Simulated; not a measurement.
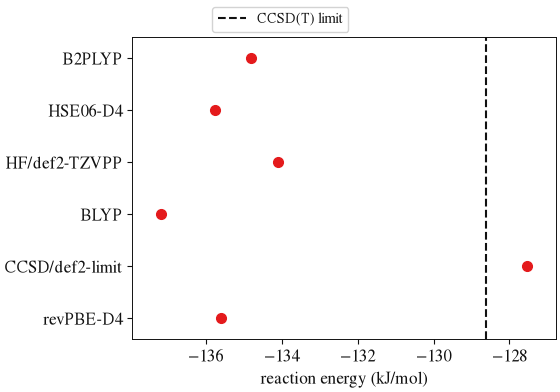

Electronic reaction energy of C₃H₈GeO (C[CH2][Ge][O]C) [singlet] + CH₄S (CS) → CH₄GeOS (C[O][Ge][SH]) [singlet] + C₃H₈ (CCC) (SMILES in brackets) at several levels (functionals in def2-TZVPP unless a basis is named), isolated molecules at PBE0-D4 triple-zeta geometries, minima by their frequencies, no zero-point or thermal terms. The line is frozen-core CCSD(T) at the basis limit (MP2 extrapolated from triple and quadruple zeta, plus CCSD(T) less MP2 in a smaller set). B2PLYP holds a correlation term that converges slowly with the basis, so part of the distance to the limit is basis error. No dispersion term is added to B2PLYP and BLYP.

Question: What range do the values span, the line included?

Answer: From −137.2 kJ/mol (BLYP) to −127.5 kJ/mol (CCSD/def2-limit).

Question: Which level comes closest to the line (CCSD(T) limit), and which misses most?

Answer: Closest CCSD/def2-limit (−127.5 kJ/mol), against −128.6 kJ/mol; farthest BLYP (−137.2 kJ/mol).

Known limits of this run: no scalar relativity up to krypton; outer-core shells are correlated without core-valence functions, which makes the correlated values less sure; one conformer of each flexible molecule.
